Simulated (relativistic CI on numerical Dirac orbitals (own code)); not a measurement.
**W⁴⁺: relativistic CI calculation**

W⁴⁺. Computed at this level: Dirac-Coulomb-Breit CI, KLI orbitals optimised for each configuration, model QED (radiative potential, 1s self-energy scaled to tabulated hydrogen-like ionisation energies), multiplet model of photoemission in the sudden approximation (relativistic CI on numerical Dirac orbitals, in-house).

Input file:
```
atom W  Z=74  charge=4  electrons=70
nucleus A=184  rms_radius_fm=5.3658
hamiltonian dirac-coulomb  breit=on  qed=on  c_scale=1
orbitals kli  potential=per-configuration
slater_scale 1
correlation none
mixing on
configurations
  [Xe] 4f14 5d2
  [Xe] 4f14 5d
end
photoemission 5d valence T=300 lorentz=0.42 gauss=0.5
crystal_field free
```

Hardware: 1 CPU thread, shared host.

The program writes its results to a structured record and prints no log; tables and figures of this report are taken from that record.

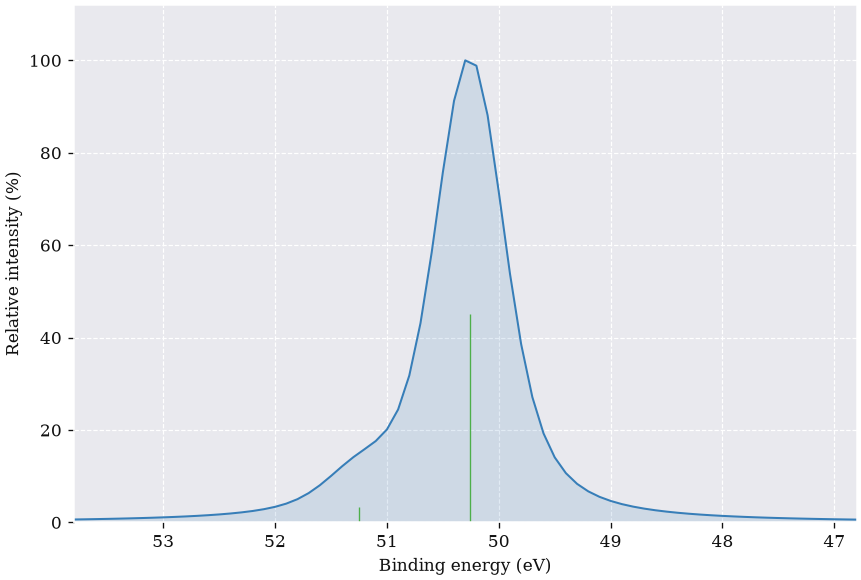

**Figure 1.** 5d valence photoemission of W⁴⁺ (tungsten, Z = 74), [Xe] 4f¹⁴ 5d², in no crystal field (free ion). Sticks are the strongest transitions, on a scale of their own. Multiplet model: relativistic Dirac–Coulomb–Breit theory, one configuration a step, Slater integrals scaled by 1, 300 K, Voigt broadening (Lorentzian 0.42 eV, Gaussian 0.5 eV full widths), computed with a radial Dirac CI code. The main maxima lie at 50.3 eV (100), heights in % of the largest; the centroid is at 50.3 eV. The ground state has S = 0.96.

Key numbers:

- outcome: converged

Remarks:

To bear in mind: free-ion energies without screening by ligands, so binding energies differ from solids by tens of eV.
